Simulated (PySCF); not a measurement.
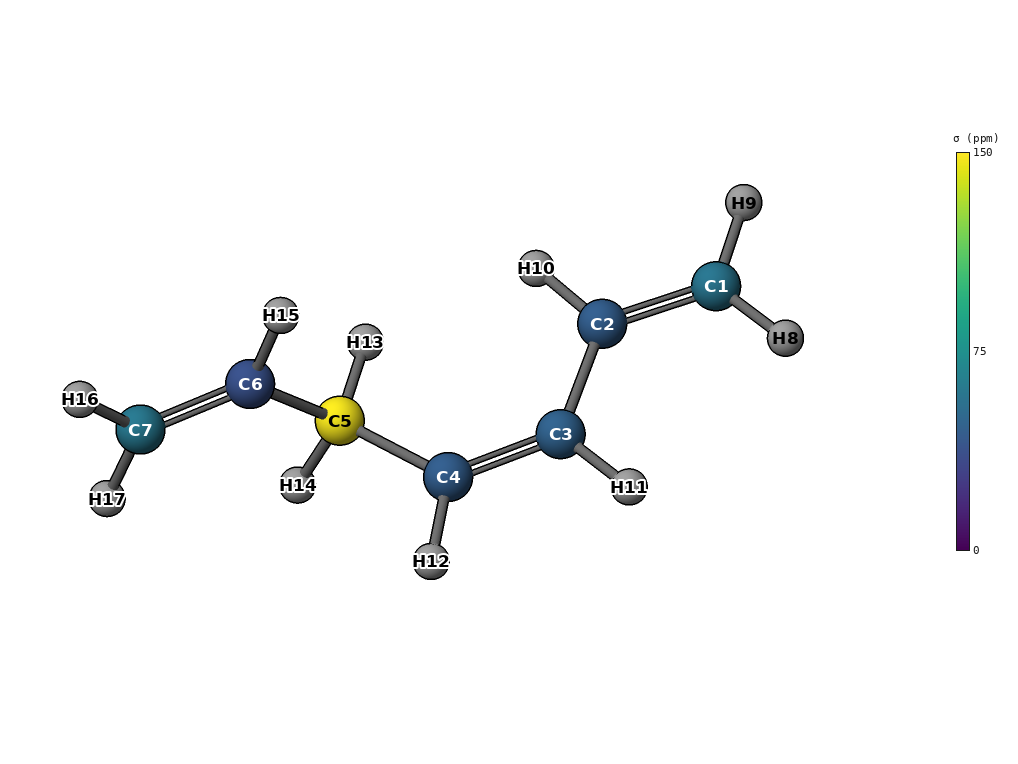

Atoms are coloured by their isotropic NMR shieldings (C only, the others grey). The computed structure is the end point of a PBE0-D3(BJ)/def2-SVP optimisation. No frequency run is at hand to confirm it as a minimum. Properties computed with GIAO ωB97X-D/pcSseg-1 NMR shielding, non-relativistic, gas phase (PySCF 2.14.0).

### Which C atom is the most shielded (lowest chemical shift)?

C5 (148.2 ppm).

### Which C atom is the least shielded (highest chemical shift)?

C6 (37.6 ppm).

### How wide is the range of C shifts?

110.6 ppm.

List the isotropic NMR shieldings of the C atoms.

```tsv
atom	σ (ppm)
C1	58.3
C2	44.8
C3	47.0
C4	44.7
C5	148.2
C6	37.6
C7	60.1
```

Run time: the wB97X-D/pcSseg-1 NMR shielding run behind this (17 atoms in its input) took 17 s on one thread (processor not recorded).
